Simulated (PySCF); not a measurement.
**NMR shielding calculation, with input and output: C5H3F3O**

- system: C5H3F3O
- method: GIAO PBE0/pcSseg-1 NMR shielding, non-relativistic, gas phase (PySCF 2.14.0)

The geometry comes from this level: GFN2-xTB. Figures and captions count atoms from 1; the log counts them from 0 in places.

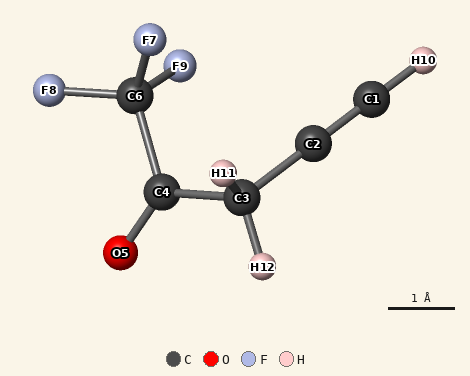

The input geometry (ball-and-stick view, seen at a tilt; atoms are numbered from 1 in the order of the input). Bond lengths as drawn: C–C 1.20 to 1.56 Å, C–F 1.33 to 1.34 Å, C–H 1.05 to 1.10 Å and C–O 1.19 Å.

### Summary

```json
{"quantity": "outcome", "value": "converged"}
{"quantity": "total energy", "value": "−566.369693 hartree"}
{"quantity": "HOMO", "value": "−8.18 eV"}
{"quantity": "LUMO", "value": "−1.94 eV"}
{"quantity": "dipole moment", "value": "2.49 D"}
{"quantity": "isotropic shielding, C", "value": "−7.2 to 154.8 ppm"}
{"quantity": "isotropic shielding, O", "value": "−340.5 ppm"}
{"quantity": "isotropic shielding, F", "value": "236.6 to 267.9 ppm"}
{"quantity": "isotropic shielding, H", "value": "28.0 to 29.8 ppm"}
{"quantity": "hardware", "value": "1 CPU thread, shared host"}
{"quantity": "wall time", "value": "23 s"}
{"quantity": "peak memory", "value": "0.74 GiB"}
```

### Input file
```
{"job": {"kind": "nmr", "xc": "PBE0", "basis": "pcSseg-1"}, "charge": 0, "multiplicity": 1}
C     -2.107269     0.888942    -0.718266
C     -1.305842     0.005829    -0.632897
C     -0.330373    -1.060415    -0.499816
C      0.631748    -0.781583     0.621322
O      0.940073    -1.537462     1.492425
C      1.247217     0.653090     0.576255
F      1.443603     1.076669    -0.681140
F      2.428068     0.696559     1.193868
F      0.447960     1.545388     1.175078
H     -2.814141     1.658384    -0.808308
H      0.245727    -1.129466    -1.430382
H     -0.825573    -2.016621    -0.314168
```

The first line tells a small driver script what to run in PySCF; the rest is the geometry in Å.

Run as:
```bash
OMP_NUM_THREADS=1 python <driver script> task.json out
```

### The program's output
```
coarse grid: 11640 points
cycle   1  E = -566.0213227176  dE =  1.662e+00  |g| = 1.196e+00  |ddm| = 3.374e+00
cycle   2  E = -565.2599377947  dE =  7.614e-01  |g| = 2.403e+00  |ddm| = 2.479e+00
cycle   3  E = -566.2672300168  dE = -1.007e+00  |g| = 2.973e-01  |ddm| = 1.894e+00
cycle   4  E = -566.2812318514  dE = -1.400e-02  |g| = 1.431e-01  |ddm| = 3.016e-01
cycle   5  E = -566.2846246752  dE = -3.393e-03  |g| = 4.425e-02  |ddm| = 1.081e-01
cycle   6  E = -566.2850310001  dE = -4.063e-04  |g| = 1.622e-02  |ddm| = 3.782e-02
cycle   7  E = -566.2850911683  dE = -6.017e-05  |g| = 3.789e-03  |ddm| = 1.216e-02
cycle   8  E = -566.2850938882  dE = -2.720e-06  |g| = 7.061e-04  |ddm| = 3.368e-03
final grid: 118176 points
cycle   9  E = -566.3696634175  dE = -3.077e-05  |g| = 1.251e-02  |ddm| = 3.962e-02
cycle  10  E = -566.3695767849  dE =  8.663e-05  |g| = 2.518e-02  |ddm| = 2.510e-02
cycle  11  E = -566.3696917674  dE = -1.150e-04  |g| = 2.120e-03  |ddm| = 1.748e-02
cycle  12  E = -566.3696926473  dE = -8.799e-07  |g| = 5.556e-04  |ddm| = 1.685e-03
cycle  13  E = -566.3696926980  dE = -5.075e-08  |g| = 2.971e-04  |ddm| = 5.273e-04
cycle  14  E = -566.3696927187  dE = -2.072e-08  |g| = 6.930e-05  |ddm| = 2.222e-04
cycle  15  E = -566.3696927195  dE = -7.983e-10  |g| = 1.356e-05  |ddm| = 4.836e-05
```

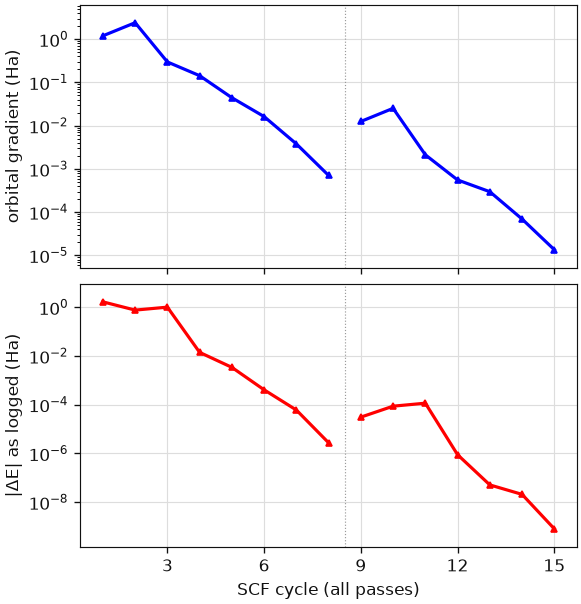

Convergence of the self-consistent field: orbital gradient and size of the energy change against the SCF cycle. The dotted line marks the change from a coarse to the final integration grid. The first 8 cycles use a coarse grid, the final grid takes over at cycle 9, and the field converges after 15 cycles in all.

```
converged SCF energy = -566.3696927195

GIAO shielding tensors (ppm)
atom      isotropic    diamagn.    paramagn.     s11        s22        s33       span
  0 C      102.498     257.189    -154.691     25.977     34.204    247.314    221.337
  1 C      110.179     267.146    -156.967     14.817     22.783    292.938    278.122
  2 C      154.779     246.849     -92.069    137.022    150.642    176.673     39.651
  3 C       -7.191     250.122    -257.314   -107.383      4.076     81.733    189.116
  4 O     -340.474     395.143    -735.617   -924.529   -446.503    349.608   1274.137
  5 C       61.863     242.213    -180.350     45.102     58.326     82.160     37.058
  6 F      260.956     474.945    -213.989    178.012    253.933    350.922    172.910
  7 F      267.910     468.254    -200.344    190.463    267.218    346.050    155.587
  8 F      236.630     473.946    -237.316    146.947    237.721    325.222    178.275
  9 H       29.788      34.187      -4.398     24.524     25.163     39.678     15.155
 10 H       27.972      26.838       1.134     25.248     26.139     32.528      7.280
 11 H       28.312      26.718       1.594     23.664     27.501     33.771     10.107
```

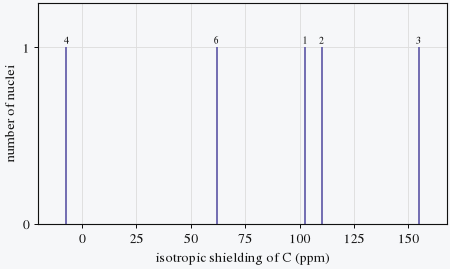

Isotropic shieldings of the carbon nuclei in this fixed geometry, labelled by atom number; shielding grows to the right, so chemical shift grows to the left. The least shielded is C4 (−7.2 ppm), the most shielded C3 (154.8 ppm).

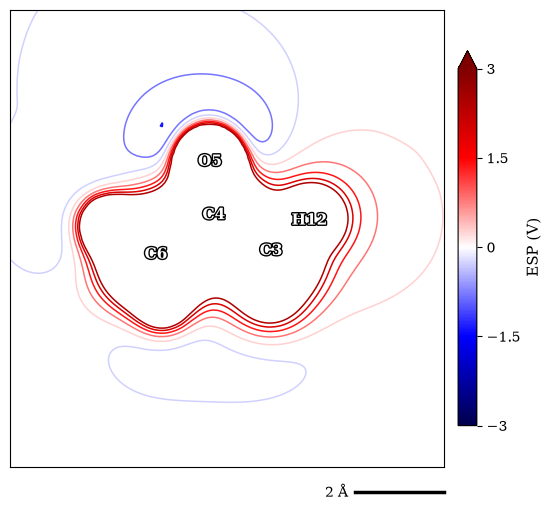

Molecular electrostatic potential on the plane of atoms O5, C4 and C6.

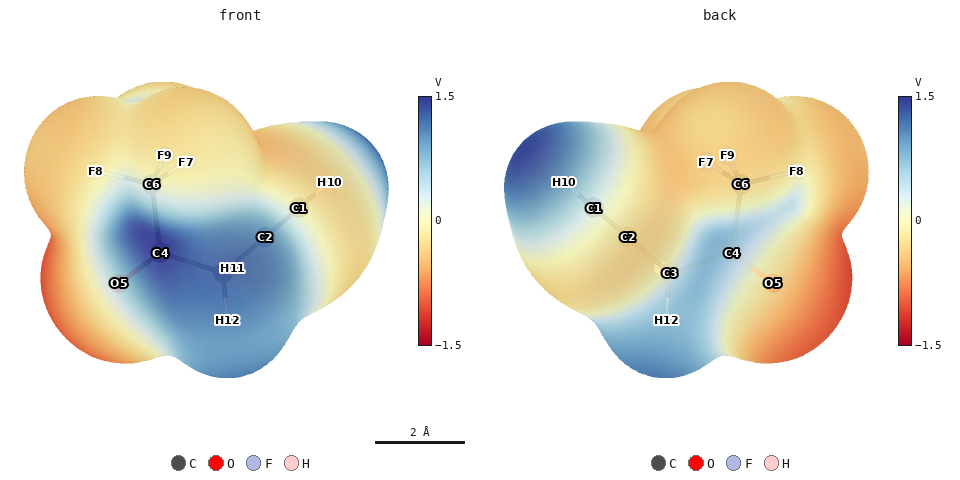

The molecular electrostatic potential painted on the density surface at 0.001 e/bohr³, seen at a tilt and from behind; the colour scale runs from red (negative) to blue (positive). Its dipole moment is 2.49 D.

Hardware used: one thread of AMD EPYC 7B13. The machine was shared with other jobs.
